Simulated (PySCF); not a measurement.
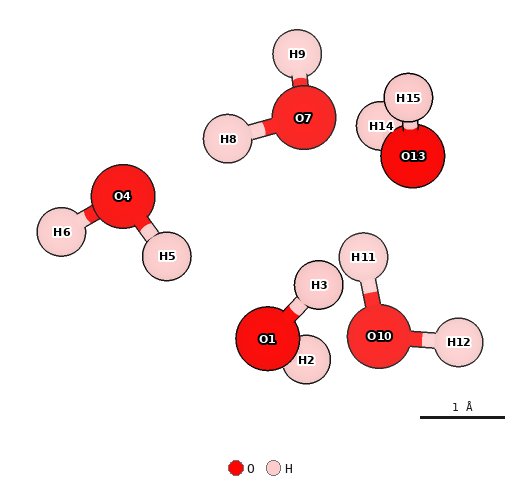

*The structure (ball-and-stick view, seen at a tilt; atoms are numbered from 1 in the order of the input).*

Bond lengths as drawn: H–O 0.96 to 1.00 Å.

**Run report: H10O5, spin–spin coupling calculation**

System: H10O5, SMILES O.O.O.O.O.
Method: B3LYP/pcJ-1 indirect spin-spin coupling, non-relativistic, gas phase (PySCF 2.14.0).

The geometry comes from this level: PBE0-D3(BJ)/def2-SVPD. Figures and captions count atoms from 1; the log counts them from 0 in places.

The input:
```
{"job": {"kind": "j", "xc": "B3LYP", "basis": "pcJ-1"}, "charge": 0, "multiplicity": 1, "parts": [{"atoms": "0-2", "charge": 0, "multiplicity": 1}, {"atoms": "3-5", "charge": 0, "multiplicity": 1}, {"atoms": "6-8", "charge": 0, "multiplicity": 1}, {"atoms": "9-11", "charge": 0, "multiplicity": 1}, {"atoms": "12-14", "charge": 0, "multiplicity": 1}]}
O      0.443920     0.281609     0.092348
H      0.299683     0.779653    -0.735181
H      1.414834     0.211364     0.126206
O      0.157587     2.267137     1.814789
H      0.148485     1.444082     1.252259
H     -0.758948     2.503201     1.972212
O      1.854503     3.407249     0.180212
H      1.182950     3.146968     0.868582
H      2.138184     4.302505     0.375589
O      0.520151     2.184195    -1.963502
H      1.031783     2.765081    -1.371279
H      1.114630     1.957001    -2.682684
O      3.179471     0.965740     0.008596
H      2.908623     1.895700     0.125416
H      3.842172     0.794902     0.681224
```

The first line tells a small driver script what to run in PySCF; the rest is the geometry in Å.

Launched with:
```bash
OMP_NUM_THREADS=1 python <driver script> task.json out
```

Log:
```
coarse grid: 11632 points
cycle   1  E = -381.7992159317  dE =  8.196e-02  |g| = 1.450e+00  |ddm| = 2.211e+00
cycle   2  E = -381.4674431999  dE =  3.318e-01  |g| = 2.027e+00  |ddm| = 1.762e+00
cycle   3  E = -382.1466368404  dE = -6.792e-01  |g| = 4.917e-02  |ddm| = 1.084e+00
cycle   4  E = -382.1469193135  dE = -2.825e-04  |g| = 2.630e-02  |ddm| = 3.352e-02
cycle   5  E = -382.1470074725  dE = -8.816e-05  |g| = 1.128e-02  |ddm| = 1.755e-02
cycle   6  E = -382.1470272944  dE = -1.982e-05  |g| = 9.671e-04  |ddm| = 5.619e-03
cycle   7  E = -382.1470273358  dE = -4.135e-08  |g| = 8.369e-04  |ddm| = 8.844e-04
final grid: 109760 points
cycle   8  E = -382.2237918431  dE = -2.419e-04  |g| = 4.327e-03  |ddm| = 1.894e-02
cycle   9  E = -382.2237909359  dE =  9.072e-07  |g| = 4.272e-03  |ddm| = 4.123e-03
cycle  10  E = -382.2237936204  dE = -2.685e-06  |g| = 1.200e-03  |ddm| = 2.615e-03
cycle  11  E = -382.2237938260  dE = -2.056e-07  |g| = 2.991e-04  |ddm| = 6.596e-04
cycle  12  E = -382.2237938398  dE = -1.375e-08  |g| = 6.813e-05  |ddm| = 1.805e-04
cycle  13  E = -382.2237938405  dE = -7.069e-10  |g| = 1.135e-05  |ddm| = 3.696e-05
converged SCF energy = -382.2237938405

Indirect spin-spin couplings (Hz)
  i      j    bonds     total        FC       PSO       DSO        SD
  0 O    1 H    1    -77.427   -67.703    -9.469    -0.270     0.015
  0 O    2 H    1    -77.837   -67.640    -9.903    -0.265    -0.029
  0 O    3 O   99      4.605     5.160    -0.826     0.005     0.265
  0 O    4 H   99      6.681     6.923     0.936    -0.625    -0.553
  0 O    5 H   99      0.483     0.383     0.028     0.130    -0.058
  0 O    9 O   99      1.140     1.606    -0.634     0.004     0.164
  0 O   10 H   99      0.364     0.367    -0.014    -0.017     0.028
  0 O   12 O   99      0.455     0.867    -0.507     0.005     0.090
  0 O   13 H   99      0.302     0.309    -0.018    -0.025     0.037
  0 O   14 H   99      0.155     0.158    -0.112     0.185    -0.075
  1 H    3 O   99      0.814     0.809    -0.003     0.041    -0.032
  1 H   10 H   99      0.326     0.192    -1.632     1.767         -
  1 H   12 O   99      0.754     0.610     0.149    -0.049     0.044
  2 H    3 O   99      1.073     0.952     0.074     0.026     0.022
  2 H   12 O   99      5.671     5.674     0.769    -0.534    -0.238
  2 H   13 H   99      0.354     0.210    -1.578     1.723         -
  3 O    4 H    1    -78.173   -71.603    -6.464    -0.300     0.194
  3 O    5 H    1    -82.062   -67.824   -13.637    -0.204    -0.398
  3 O    6 O   99      7.659     8.139    -0.583     0.008     0.094
  3 O    7 H   99      7.951     7.919     0.964    -0.655    -0.276
  3 O    8 H   99      0.211     0.144     0.005     0.152    -0.090
  4 H    5 H    2     -7.847    -8.490     6.365    -5.722         -
  4 H    6 O   99      0.890     0.809     0.092    -0.046     0.035
  5 H    6 O   99     -0.885    -0.858    -0.130     0.211    -0.107
  5 H    7 H   99     -0.367    -0.337     1.223    -1.252         -
  6 O    7 H    1    -81.651   -75.199    -6.292    -0.328     0.167
  6 O    8 H    1    -85.027   -71.236   -13.184    -0.219    -0.387
  6 O    9 O   99      2.324     2.626    -0.377     0.008     0.067
  6 O   10 H   99      6.576     6.530     0.860    -0.595    -0.218
  6 O   11 H   99      0.404     0.294     0.041     0.092    -0.023
  6 O   12 O   99      3.573     3.910    -0.397     0.008     0.052
  6 O   13 H   99      6.679     6.645     0.886    -0.606    -0.246
  6 O   14 H   99     -0.171    -0.218    -0.006     0.121    -0.068
  7 H    8 H    2     -7.111    -7.739     6.471    -5.844         -
  7 H    9 O   99      0.358     0.333     0.036    -0.011         -
  7 H   10 H   99      0.379     0.173    -1.451     1.657         -
  7 H   12 O   99      0.296     0.293     0.000     0.012    -0.010
  7 H   13 H   99      0.354     0.166    -1.478     1.665         -
  8 H   10 H   99     -0.425    -0.470     0.934    -0.889         -
  8 H   12 O   99     -0.659    -0.597    -0.169     0.212    -0.105
  8 H   13 H   99     -0.335    -0.376     0.904    -0.863         -
  9 O   10 H    1    -78.766   -69.553    -8.970    -0.242         -
 10 H   11 H    2     -8.455    -9.467     7.058    -6.046         -
 10 H   13 H   99      0.358    -0.009    -2.926     3.293         -
 12 O   13 H    1    -79.209   -70.131    -8.837    -0.251     0.009
 12 O   14 H    1    -78.052   -63.959   -13.562    -0.177    -0.354
 13 H   14 H    2     -8.071    -9.091     7.163    -6.143         -

== part 1 alone, relaxed ==
coarse grid: 2328 points
cycle   1  E = -76.3259644708  dE =  1.318e-02  |g| = 7.132e-01  |ddm| = 9.769e-01
cycle   2  E = -76.2352297576  dE =  9.073e-02  |g| = 1.028e+00  |ddm| = 8.167e-01
cycle   3  E = -76.4127051037  dE = -1.775e-01  |g| = 2.628e-02  |ddm| = 4.963e-01
cycle   4  E = -76.4128123219  dE = -1.072e-04  |g| = 4.480e-03  |ddm| = 1.216e-02
cycle   5  E = -76.4128149180  dE = -2.596e-06  |g| = 3.966e-04  |ddm| = 1.733e-03
final grid: 21952 points
cycle   6  E = -76.4283542035  dE = -4.340e-05  |g| = 1.625e-03  |ddm| = 4.685e-03
cycle   7  E = -76.4283541448  dE =  5.868e-08  |g| = 1.299e-03  |ddm| = 1.049e-03
cycle   8  E = -76.4283543685  dE = -2.237e-07  |g| = 5.616e-04  |ddm| = 7.961e-04
cycle   9  E = -76.4283544154  dE = -4.685e-08  |g| = 5.957e-06  |ddm| = 2.352e-04
cycle  10  E = -76.4283544154  dE = -6.750e-12  |g| = 1.165e-06  |ddm| = 4.122e-06
converged SCF energy = -76.4283544154

Indirect spin-spin couplings (Hz)
  i      j    bonds     total        FC       PSO       DSO        SD
  0 O    1 H    1    -70.315   -56.709   -13.254    -0.065    -0.286
  0 O    2 H    1    -70.315   -56.710   -13.254    -0.065    -0.286

== part 2 alone, relaxed ==
coarse grid: 2328 points
cycle   1  E = -76.3259644708  dE =  1.318e-02  |g| = 7.132e-01  |ddm| = 9.769e-01
cycle   2  E = -76.2352297576  dE =  9.073e-02  |g| = 1.028e+00  |ddm| = 8.167e-01
cycle   3  E = -76.4127051037  dE = -1.775e-01  |g| = 2.628e-02  |ddm| = 4.963e-01
cycle   4  E = -76.4128123219  dE = -1.072e-04  |g| = 4.480e-03  |ddm| = 1.216e-02
cycle   5  E = -76.4128149180  dE = -2.596e-06  |g| = 3.966e-04  |ddm| = 1.733e-03
final grid: 21952 points
cycle   6  E = -76.4283542035  dE = -4.340e-05  |g| = 1.625e-03  |ddm| = 4.685e-03
cycle   7  E = -76.4283541448  dE =  5.868e-08  |g| = 1.299e-03  |ddm| = 1.049e-03
cycle   8  E = -76.4283543685  dE = -2.237e-07  |g| = 5.616e-04  |ddm| = 7.961e-04
cycle   9  E = -76.4283544154  dE = -4.685e-08  |g| = 5.957e-06  |ddm| = 2.352e-04
cycle  10  E = -76.4283544154  dE = -6.750e-12  |g| = 1.165e-06  |ddm| = 4.122e-06
converged SCF energy = -76.4283544154

Indirect spin-spin couplings (Hz)
  i      j    bonds     total        FC       PSO       DSO        SD
  0 O    1 H    1    -70.331   -56.725   -13.254    -0.065    -0.286
  0 O    2 H    1    -70.313   -56.708   -13.254    -0.065    -0.286
  1 H    2 H    2     -7.364    -9.740     8.753    -7.197     0.820

== part 4 alone, relaxed ==
coarse grid: 2328 points
cycle   1  E = -76.3259644708  dE =  1.318e-02  |g| = 7.132e-01  |ddm| = 9.769e-01
cycle   2  E = -76.2352297576  dE =  9.073e-02  |g| = 1.028e+00  |ddm| = 8.167e-01
cycle   3  E = -76.4127051037  dE = -1.775e-01  |g| = 2.628e-02  |ddm| = 4.963e-01
cycle   4  E = -76.4128123219  dE = -1.072e-04  |g| = 4.480e-03  |ddm| = 1.216e-02
cycle   5  E = -76.4128149180  dE = -2.596e-06  |g| = 3.966e-04  |ddm| = 1.733e-03
final grid: 21952 points
cycle   6  E = -76.4283542035  dE = -4.340e-05  |g| = 1.625e-03  |ddm| = 4.685e-03
cycle   7  E = -76.4283541448  dE =  5.868e-08  |g| = 1.299e-03  |ddm| = 1.049e-03
cycle   8  E = -76.4283543685  dE = -2.237e-07  |g| = 5.616e-04  |ddm| = 7.961e-04
cycle   9  E = -76.4283544154  dE = -4.685e-08  |g| = 5.957e-06  |ddm| = 2.352e-04
cycle  10  E = -76.4283544154  dE = -6.750e-12  |g| = 1.165e-06  |ddm| = 4.122e-06
converged SCF energy = -76.4283544154

Indirect spin-spin couplings (Hz)
  i      j    bonds     total        FC       PSO       DSO        SD
  0 O    1 H    1    -70.332   -56.727   -13.254    -0.065    -0.286
  1 H    2 H    2     -7.380    -9.755     8.752    -7.197     0.820
```

Summary:

```json
{"quantity": "outcome", "value": "converged"}
{"quantity": "total energy", "value": "−382.223794 hartree"}
{"quantity": "HOMO", "value": "−7.97 eV"}
{"quantity": "LUMO", "value": "0.33 eV"}
{"quantity": "dipole moment", "value": "3.63 D"}
{"quantity": "hardware", "value": "1 CPU thread, shared host"}
{"quantity": "wall time", "value": "22 s"}
{"quantity": "peak memory", "value": "0.92 GiB"}
```

Hardware used: one thread of AMD EPYC 9R45. The machine was shared with other jobs.
